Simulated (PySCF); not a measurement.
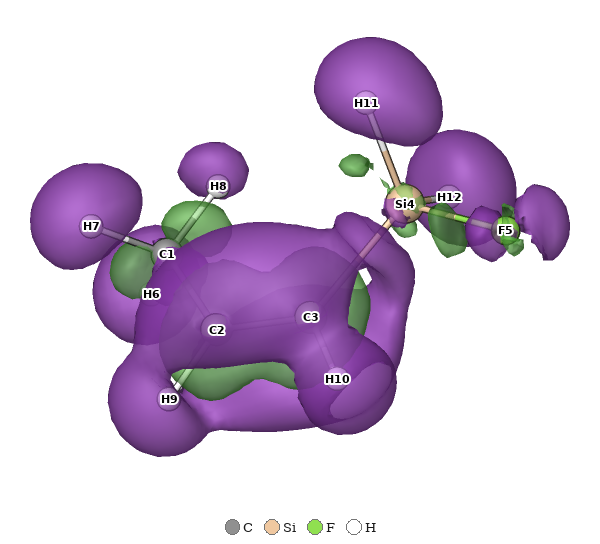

Figure. C3H7FSi, SMILES `C/C=C\[SiH2]F`. Fukui function f⁻ = ρ(N) − ρ(N−1) at fixed geometry, surfaces at ±0.015 e/Å³ (purple positive, green negative).

Method: B3LYP/def2-SVPD; geometry: GFN2-xTB; program: PySCF. No frequency check shows the geometry to be a minimum.

The calculation's input:

```python
import numpy as np
from pyscf import gto, scf, dft
from pyscf.scf import atom_ks, atom_hf
from scipy.linalg import block_diag

def solve(mol, dm0=None, hcore=None):
    mf = (dft.UKS if mol.spin else dft.RKS)(mol, xc='b3lyp')
    mf.grids.level = 3
    mf = mf.density_fit(auxbasis='def2-universal-jkfit')
    mf.conv_tol, mf.max_cycle = 1e-8, 80
    if hcore is not None:
        mf.get_hcore = lambda *args: hcore
    mf.kernel(dm0)
    if not mf.converged:
        mf = mf.newton().run(mf.mo_coeff, mf.mo_occ, max_cycle=30)
    assert mf.converged, 'SCF not converged'
    return mf

mol = gto.M(atom='''
C      2.37879     0.60186     0.00062
C      1.67164    -0.70906     0.00030
C      0.35430    -0.87439    -0.00012
Si    -0.94564     0.47619    -0.00057
F     -2.36274    -0.29562     0.00025
H      3.02119     0.67813     0.87481
H      3.01886     0.68016    -0.88155
H      1.67554     1.43010     0.00308
H      2.32907    -1.57254     0.00023
H     -0.02555    -1.88991    -0.00098
H     -0.97354     1.28016    -1.21479
H     -0.97030     1.27735     1.22005
''', basis='def2-svpd', charge=0, spin=0, verbose=4)
mf = solve(mol)
out = dict(e0=mf.e_tot, dm0=mf.make_rdm1(), c=mf.mo_coeff, occ=mf.mo_occ, eps=mf.mo_energy)
for name, dq, spin in [('cation', 1, 1), ('anion', -1, 1)]:
    ion = mol.copy().set(charge=mol.charge + dq, spin=spin).build()
    mi = solve(ion)
    if spin and dq > 0 and mol.nao < 130:
        c, _, stable, _ = mi.stability(return_status=True)
        if not stable:
            mi = solve(ion, mi.make_rdm1(c, mi.mo_occ))
    print(name, 'vertical energy change / eV', (mi.e_tot - mf.e_tot) * 27.211386)
    out.update({'e_' + name: mi.e_tot, 'dm_' + name: mi.make_rdm1(), 's2_' + name: mi.spin_square()[0], 'eps_' + name: mi.mo_energy, 'occ_' + name: mi.mo_occ})
# spherically averaged free atoms, for the promolecule
atm = atom_ks.get_atm_nrks(mol, xc='b3lyp')
pro = block_diag(*[(atm[a[0]][2] * atm[a[0]][3]) @ atm[a[0]][2].T for a in mol._atom])
np.savez('result.npz', pro=pro, **out)
```

Command:

```sh
OMP_NUM_THREADS=1 python input.py
```

The run took 2.5 min on 1 thread of Arm Neoverse V2, on a shared host, peak memory 0.77 GiB.

Partitions, critical points and surface values were worked out afterwards from this run's density.

Which atoms respond most to the removal of an electron?

Answer. f⁻ (Hirshfeld-condensed) is largest on C3 (0.20) and C2 (0.18); the vertical ionisation energy is 9.87 eV (the stability of the cation's solution wasn't checked). Condensed values hint at sites of electrophilic attack but needn't mark the atom that reacts. Shares this close don't rank the sites. Orbital relaxation makes it negative in places (0.20 e in all).

```json
{"atom": "C1", "f⁻": "+0.05", "charge": "−0.10"}
{"atom": "C2", "f⁻": "+0.18", "charge": "−0.01"}
{"atom": "C3", "f⁻": "+0.20", "charge": "−0.15"}
{"atom": "Si4", "f⁻": "+0.10", "charge": "+0.43"}
{"atom": "F5", "f⁻": "+0.04", "charge": "−0.23"}
{"atom": "H6", "f⁻": "+0.06", "charge": "+0.05"}
{"atom": "H7", "f⁻": "+0.06", "charge": "+0.05"}
{"atom": "H8", "f⁻": "+0.03", "charge": "+0.04"}
{"atom": "H9", "f⁻": "+0.07", "charge": "+0.04"}
{"atom": "H10", "f⁻": "+0.07", "charge": "+0.04"}
{"atom": "H11", "f⁻": "+0.07", "charge": "−0.08"}
{"atom": "H12", "f⁻": "+0.07", "charge": "−0.08"}
```
